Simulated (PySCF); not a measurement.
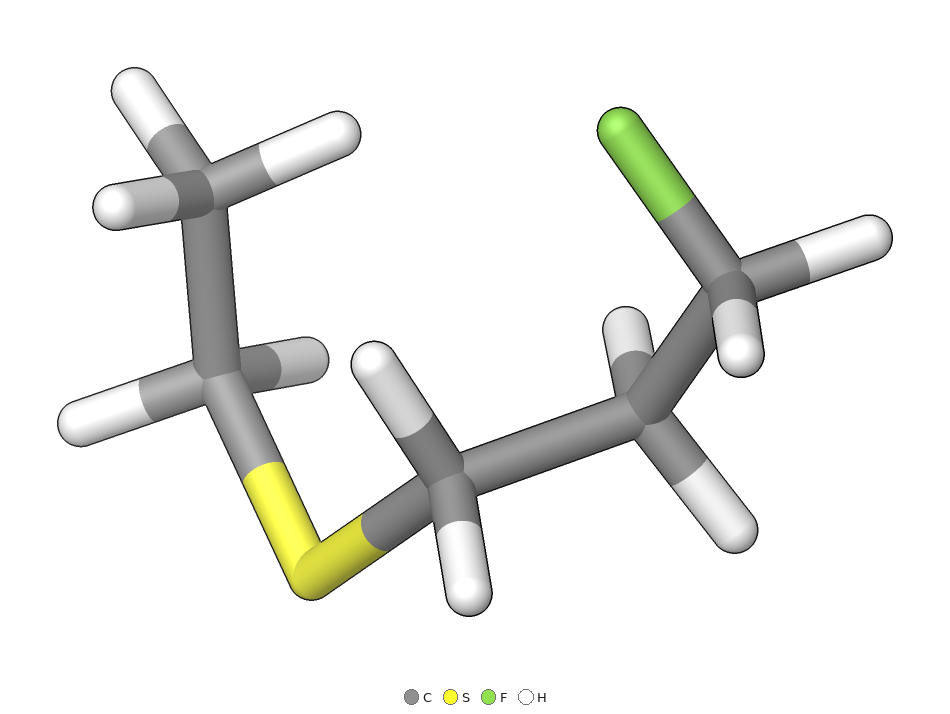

State: charge +1, doublet. The computed structure is the end point of a GFN2-xTB optimisation. No frequency run is at hand to confirm it as a minimum. Properties computed with UKS B3LYP, pcH-1 on C F H S, non-relativistic (PySCF 2.14.0).

**Give the isotropic g value at this level.**

2.01850.

**Give the ⟨S²⟩ of the determinant at this level.**

0.753.

The run warned: orbitally degenerate or nearly so: second-order g, spin-orbit hyperfine and D do not apply.

Cost: the PySCF run behind this (18 atoms in its input) took 2 min on one thread of Arm Neoverse N1, with a peak memory of 0.97 GiB. The host was shared with other jobs, which can slow a run.
